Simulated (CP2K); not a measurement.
# PM6 run of BNH3ClO (SMILES NB(O)Cl)

Aim: the vertical ionisation energy of BNH3ClO at PM6, from 2 runs. 

The results are computed with CP2K 2026.2.

5 further runs of the same task are left out: 3 that didn't finish, 2 set aside as unsound or not needed. Runs told in other sessions of the task aren't counted.

## (1) The structure to begin with

BNH3ClO: 7 atoms, total charge 0, spin state singlet. As SMILES, `NB(O)Cl`. The shape is that of a PBE0-D4/def2-TZVP optimisation. This is one conformer, not always the lowest.

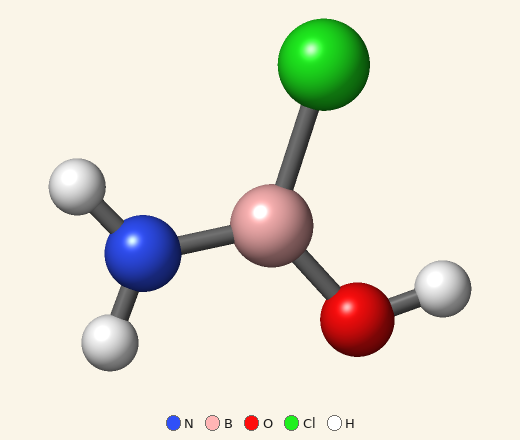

The structure, seen from a chosen angle (nitrogen blue, boron pink, oxygen red, chlorine green, hydrogen white).

## (2) A single-point energy at PM6

The input, job.inp:

```
&GLOBAL
  PROJECT_NAME job
  RUN_TYPE ENERGY
  PRINT_LEVEL MEDIUM
&END GLOBAL

&FORCE_EVAL
  METHOD QS
  &DFT
    # Quickstep
    &QS
      METHOD PM6
      EPS_DEFAULT 1.0E-10
      &SE
        &COULOMB
          CUTOFF [angstrom] 50
          RC_RANGE [angstrom] 0
        &END COULOMB
        &EXCHANGE
          CUTOFF [angstrom] 50
          RC_RANGE [angstrom] 0
        &END EXCHANGE
      &END SE
    &END QS
    &POISSON
      PERIODIC NONE
      POISSON_SOLVER ANALYTIC
    &END POISSON
    &SCF
      SCF_GUESS ATOMIC
      EPS_SCF 1.0E-06
      MAX_SCF 80
      ADDED_MOS 2
      &DIAGONALIZATION
        ALGORITHM STANDARD
      &END DIAGONALIZATION
      &MIXING
        METHOD DIRECT_P_MIXING
        ALPHA 0.4
      &END MIXING
    &END SCF
    &PRINT
      &MOMENTS
        PERIODIC F
        REFERENCE COM
        MAX_MOMENT 1
      &END MOMENTS
      &MO ON
        ENERGIES T
        OCCUPATION_NUMBERS T
        NDIGITS 6
        &EACH
          QS_SCF 0
        &END EACH
        ADD_LAST NUMERIC
      &END MO
      &HIRSHFELD OFF
      &END HIRSHFELD
    &END PRINT
  &END DFT
  # structure
  &SUBSYS
    &CELL
      ABC 18.7 19.2 18
      PERIODIC NONE
    &END CELL
    &COORD
      UNIT bohr
      N     -0.9828466     1.8447506    -0.0272121
      B      0.1150843    -0.5444301    -0.1574142
      O      2.0730296    -1.1765435     1.3840354
      Cl    -1.0771439    -2.7913145    -2.3818108
      H     -2.4267863     2.3759527    -1.1321349
      H     -0.3671738     3.1590552     1.1969525
      H      2.6660256    -2.8674704     1.1177730
    &END COORD
    &TOPOLOGY
      &CENTER_COORDINATES
      &END CENTER_COORDINATES
    &END TOPOLOGY
  &END SUBSYS
&END FORCE_EVAL
```

Command:

```console
$ OMP_NUM_THREADS=1 cp2k.psmp -i job.inp > job.out 2>&1
```

Standard output, shortened:

```text
CP2K| version string:                                       CP2K version 2026.2
[...]
 GLOBAL| Method name                                                        CP2K
[...]
 GLOBAL| Run type                                                         ENERGY
[...]
                             - Atoms:                                          7
[...]
                             - Spherical basis functions:                     24
[...]
 Number of electrons:                                                         24
[...]
     1 P_Mix/Diag. 0.40E+00    0.0     0.69286973       -25.4837618911 -2.55E+01
[...]
    16 DIIS/Diag.  0.18E-06    0.0     0.00000039       -30.3361424783 -1.62E-11
  *** SCF run converged in    16 steps ***
  Core-core repulsion energy [eV]:                           1321.88141316165024
  Core Hamiltonian energy [eV]:                             -1353.80417763129640
  Two-electron integral energy [eV]:                        -1587.13130646705872
  Electronic energy [eV]:                                   -2147.36983086482587
  Total energy [eV]:                                         -825.48841770317551
  Atomic reference energy [eV]:                               819.66816527215258
  Heat of formation [kcal/mol]:                              -134.21822021341535
[...]
 SE_DIPOLE| Moment [Debye]          0.10792640      -1.43637040      -0.59937963
 SE_DIPOLE| Derivative [a.u.]       0.00000000       0.00000000       0.00000000
 ENERGY| Total FORCE_EVAL ( QS ) energy [hartree]            -30.336142478262193
[...]
```

Run time: 0.28 s. Hardware: 1 thread of Arm Neoverse V1, shared host.

## (3) The doublet cation at the same level

The input, mol.inp:

```
&FORCE_EVAL
   METHOD QS
   &DFT
      CHARGE 1
      MULTIPLICITY 2
      UKS T
      &QS
         METHOD PM6
         EPS_DEFAULT 1.0E-10
         &SE
            &COULOMB
               CUTOFF [angstrom] 50
               RC_RANGE [angstrom] 0
            &END COULOMB
            &EXCHANGE
               CUTOFF [angstrom] 50
               RC_RANGE [angstrom] 0
            &END EXCHANGE
         &END SE
      &END QS
      &POISSON
         PERIODIC NONE
         POISSON_SOLVER ANALYTIC
      &END POISSON
      &SCF
         SCF_GUESS ATOMIC
         EPS_SCF 1.0E-06
         MAX_SCF 80
         ADDED_MOS 2
         &DIAGONALIZATION
            ALGORITHM STANDARD
         &END DIAGONALIZATION
         &MIXING
            METHOD DIRECT_P_MIXING
            ALPHA 0.4
         &END MIXING
      &END SCF
      &PRINT
         &MOMENTS
            PERIODIC F
            REFERENCE COM
            MAX_MOMENT 1
         &END MOMENTS
         &MO ON
            ENERGIES T
            OCCUPATION_NUMBERS T
            NDIGITS 6
            &EACH
               QS_SCF 0
            &END EACH
            ADD_LAST NUMERIC
         &END MO
         &HIRSHFELD OFF
         &END HIRSHFELD
      &END PRINT
   &END DFT
   &SUBSYS
      &CELL
         ABC 18.7 19.2 18
         PERIODIC NONE
      &END CELL
      &COORD
         UNIT bohr
         N     -0.9828466     1.8447506    -0.0272121
         B      0.1150843    -0.5444301    -0.1574142
         O      2.0730296    -1.1765435     1.3840354
         Cl    -1.0771439    -2.7913145    -2.3818108
         H     -2.4267863     2.3759527    -1.1321349
         H     -0.3671738     3.1590552     1.1969525
         H      2.6660256    -2.8674704     1.1177730
      &END COORD
      &TOPOLOGY
         &CENTER_COORDINATES
         &END CENTER_COORDINATES
      &END TOPOLOGY
   &END SUBSYS
&END FORCE_EVAL

&GLOBAL
   PROJECT mol
   RUN_TYPE ENERGY
   PRINT_LEVEL MEDIUM
&END GLOBAL
```

Command:

```console
$ OMP_NUM_THREADS=1 cp2k.psmp mol.inp > mol.out
```

Standard output, shortened:

```text
CP2K| version string:                                       CP2K version 2026.2
[...]
 GLOBAL| Method name                                                        CP2K
[...]
 GLOBAL| Run type                                                         ENERGY
[...]
                             - Atoms:                                          7
[...]
                             - Spherical basis functions:                     24
[...]
 Number of electrons:                                                         12
[...]
     1 P_Mix/Diag. 0.40E+00    0.0     0.34004319       -25.7182979003 -2.57E+01
[...]
    17 DIIS/Diag.  0.35E-06    0.0     0.00000077       -29.9714246583 -1.77E-11
  *** SCF run converged in    17 steps ***
  Core-core repulsion energy [eV]:                           1321.88141316165024
  Core Hamiltonian energy [eV]:                             -1304.01258248350996
  Two-electron integral energy [eV]:                        -1666.86554356505076
  Electronic energy [eV]:                                   -2137.44535426603534
  Total energy [eV]:                                         -815.56394110438521
  Atomic reference energy [eV]:                               819.66816527215258
  Heat of formation [kcal/mol]:                                94.64566523239395
[...]
 SE_DIPOLE| Moment [Debye]          0.97250441      -5.57110968      -1.80298430
 SE_DIPOLE| Derivative [a.u.]       0.00000000       0.00000000       0.00000000
 ENERGY| Total FORCE_EVAL ( QS ) energy [hartree]            -29.971424658282629
[...]
```

Wall time 0.3 s (1 thread of Arm Neoverse V1, shared host).

## (4) What came out

At PM6:

```
                                          quantity            value
                     singlet BNH3ClO: total energy     -30.33614 Eh
                    singlet BNH3ClO: dipole moment           1.56 D
                      singlet BNH3ClO: HOMO energy        -10.43 eV
                      singlet BNH3ClO: LUMO energy          0.36 eV
                    singlet BNH3ClO: HOMO–LUMO gap         10.79 eV
                singlet BNH3ClO: heat of formation  -134.2 kcal/mol
                      doublet cation: total energy     -29.97142 Eh
doublet cation: HOMO energy (highest over α and β)        -16.32 eV
 doublet cation: LUMO energy (lowest over α and β)         -9.49 eV
                 doublet cation: heat of formation    94.6 kcal/mol
vertical ionisation energy (to the doublet cation)         9.924 eV
```

What this shows: Removing an electron at fixed nuclei costs 9.92 eV (229 kcal/mol).
